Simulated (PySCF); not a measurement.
C$_{4}$H$_{6}$FNSi (SMILES N#CC1(F)C[SiH2]C1)

```xyz
13

N     2.4836    1.1773    1.1971
C     1.7747    0.5885    0.5211
C     0.8319   -0.1374   -0.3027
F     1.5293   -0.8108   -1.2948
C    -0.2481    0.7978   -0.8857
Si   -1.5664    0.0440    0.2823
C    -0.0430   -1.0890    0.5399
H     0.0018    1.8529   -0.7991
H    -0.3887    0.5761   -1.9419
H    -2.7238   -0.5684   -0.3594
H    -1.8930    0.8787    1.4333
H    -0.1021   -2.0575    0.0469
H     0.3395   -1.2516    1.5452
```

Geometry: GFN2-xTB.

Level of theory: PySCF, PBE0/pcSseg-1, SCF density, gas phase, non-relativistic.

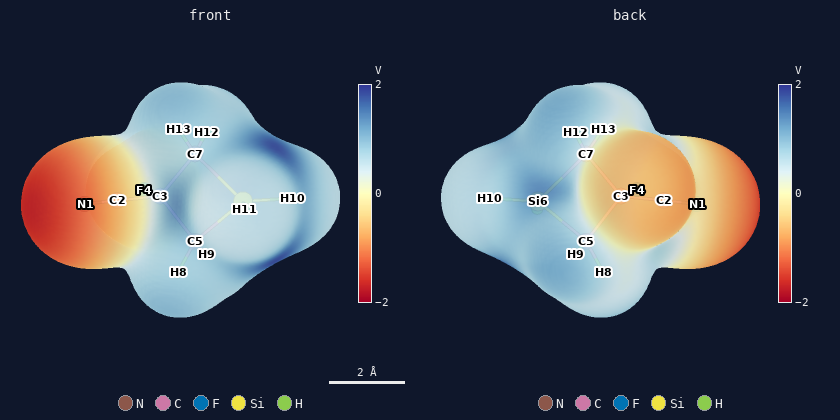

Figure 1. The electrostatic potential painted on the density surface at 0.002 e/bohr³, seen from the front and from behind; the colour scale runs from red (negative) to blue (positive).

Question: Which sites attract a positive test charge, and which a negative one?

Answer: A positive charge is drawn to the negative regions and a negative charge to the positive ones. The most negative region (about −1.7 V) lies over N1, the most positive (about +1.8 V) over Si6. N1 is a likely acceptor of a hydrogen bond.

Question: How polar is the molecule by this calculation?

Answer: Its dipole moment is 4.12 D.

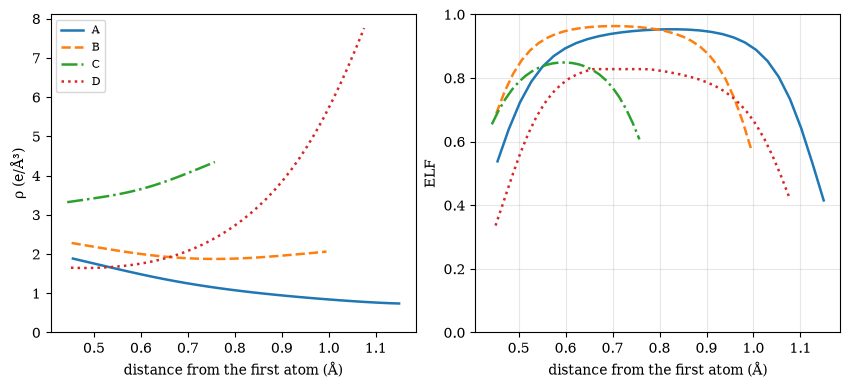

Figure 2. Total electron density and ELF along straight lines between neighbouring atoms. The curves leave out the atomic cores.

Question: Which curve belongs to which contact (C–C, C–F, C–N and C–Si)? The first atom named is at distance zero.

Answer: Curve A: C–Si (1.92 Å): the density is about 0.88 e/Å³ at the midpoint; the ELF peaks at about 0.95 between the atoms: localised, covalent bonding. Curve B: C–C (1.45 Å): ρ at the midpoint is about 1.9 e/Å³; the ELF peaks at about 0.95 between the atoms; localised, covalent bonding. Curve C: C–N (1.14 Å): ρ is about 3.6 e/Å³ halfway; the ELF peaks at about 0.85 between the atoms (a short, multiple covalent bond). Curve D: C–F (1.39 Å): ρ at the midpoint is about 2.1 e/Å³, with its minimum of 1.6 e/Å³ about 0.5 Å from C; the ELF peaks at about 0.85 between the atoms: a polar covalent bond.

The PBE0/pcSseg-1 NMR shielding run behind this (13 atoms in its input) took 42 s on one thread of Arm Neoverse N1, with a peak memory of 0.72 GiB. The host was shared with other jobs, which can slow a run.
